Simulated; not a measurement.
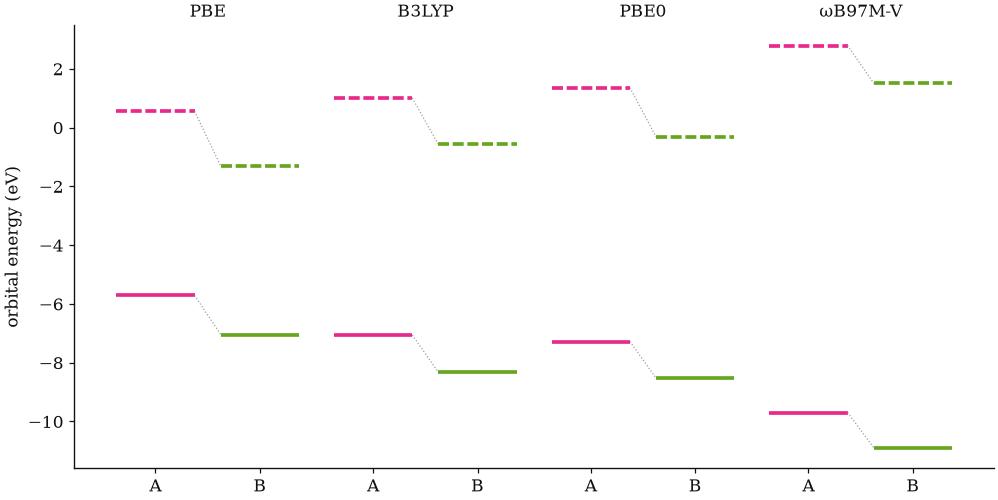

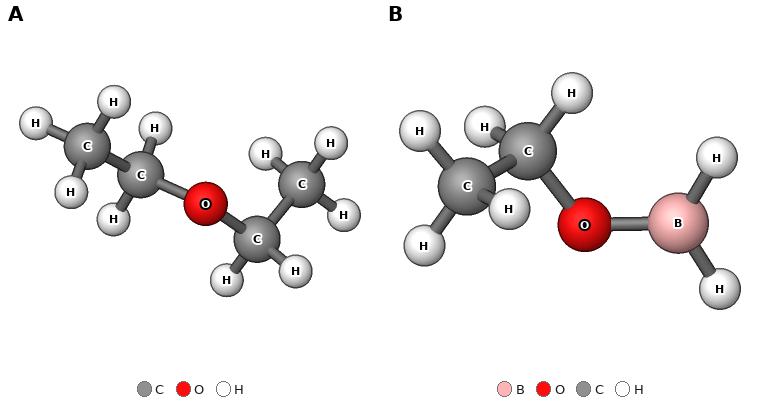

One change: A, C₄H₁₀O (SMILES CCOCC), becomes B, C₂H₇BO (SMILES BOCC). C₂H₅ on O is replaced by BH₂. HOMO (solid) and LUMO (dashed) computed in def2-TZVPP at PBE0-D4/def2-TZVP geometries, both minima by their frequencies, gas phase. Empty levels above zero depend strongly on the basis.

Question: What does the change do to HOMO and LUMO?

Answer: PBE: the HOMO falls by 1.33 eV, the LUMO falls by 1.86 eV, and the separation goes from 6.27 to 5.73 eV. B3LYP: the HOMO falls by 1.27 eV, the LUMO falls by 1.59 eV, and the separation goes from 8.07 to 7.75 eV. PBE0: the HOMO falls by 1.25 eV, the LUMO falls by 1.68 eV, and the separation goes from 8.64 to 8.21 eV. ωB97M-V: the HOMO falls by 1.20 eV, the LUMO falls by 1.29 eV, and the separation goes from 12.49 to 12.40 eV.

Question: Do the functionals agree on the effect?

Answer: They agree on the direction for both levels; the HOMO shift lies between −1.33 and −1.20 eV and the LUMO shift between −1.86 and −1.29 eV, while the separations themselves differ by up to 6.7 eV between functionals.

Known limits of this run: one conformer of each flexible molecule.
